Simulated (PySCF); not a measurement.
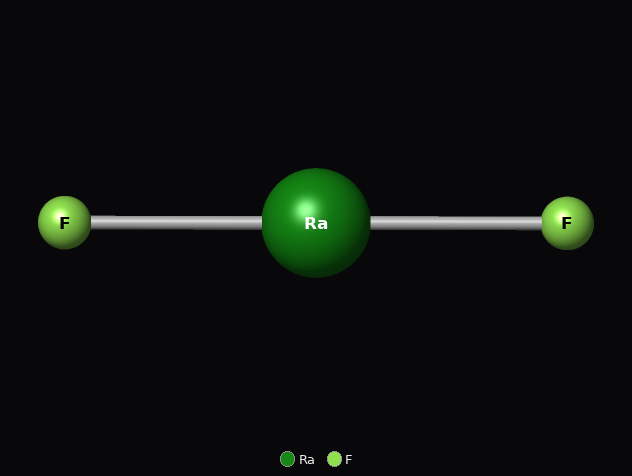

The species is neutral and a spin singlet. Harmonic vibrations computed with RKS-based PBE, Ra cc-pVTZ-X2C, F x2c-TZVPall; spin-free X2C-1e, Gaussian nucleus; density fitting (PySCF 2.14.0) at a stationary point of the same level.

Question: Is this a minimum or a saddle point?

Answer: A saddle point of order 2: imaginary frequencies 82i cm⁻¹, 82i cm⁻¹.

Question: How many vibrational modes are there, and where do they lie?

Answer: 4 modes: 82i, 82i, 375, 396 cm⁻¹.

The PySCF run behind this (3 atoms in its input) took 1.7 min of wall time on 4 threads (processor not recorded).
